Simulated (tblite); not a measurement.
# C4H7AlOS: the cost of one run

Programs: tblite 0.8.0 and PySCF 2.14.0, with density-fitted response routines of our own. Each step states its level of theory. These are calculated values for one molecule in the gas phase, unless marked as measured. Atoms are numbered from 0 throughout.

### 1 The starting structure

14 atoms, charge 0, multiplicity 1; geometry from: force field or distance geometry start.

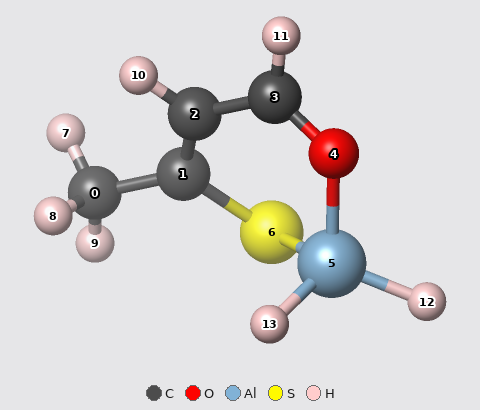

The starting geometry (carbon dark grey, oxygen red, aluminium light blue, sulfur yellow, hydrogen pink), atoms numbered.

### 2 Optimising the geometry with GFN2-xTB

Job settings and geometry (Å):

```
{"job": {"kind": "relax", "xc": "GFN2-xTB", "basis": "xTB"}, "charge": 0, "multiplicity": 1}
C     -2.164300    -0.398500     0.038800
C     -0.741700    -0.170500    -0.338900
C     -0.241900     1.081000    -0.319500
C      1.182900     1.468400    -0.441200
O      2.153600     0.693600    -0.138600
Al     1.949800    -1.057800     0.420700
S      0.217800    -1.619600    -0.851900
H     -2.827100     0.178200    -0.644300
H     -2.344800    -0.059700     1.083500
H     -2.440800    -1.472900    -0.024700
H     -0.940900     1.901100    -0.141600
H      1.404800     2.472700    -0.729700
H      3.251600    -1.919400     0.104100
H      1.540300    -1.097100     1.961100
```

Started as:

```bash
$ OMP_NUM_THREADS=1 python probes_run.py task.json out
```

The driver reads the jobs from task.json and runs them one after another.

**Question.** How long does this first job take on 1 thread of Intel Xeon at 2.50GHz, shared host, and how much memory does it need?

About 2.9 s, with a peak of 0.18 GiB.
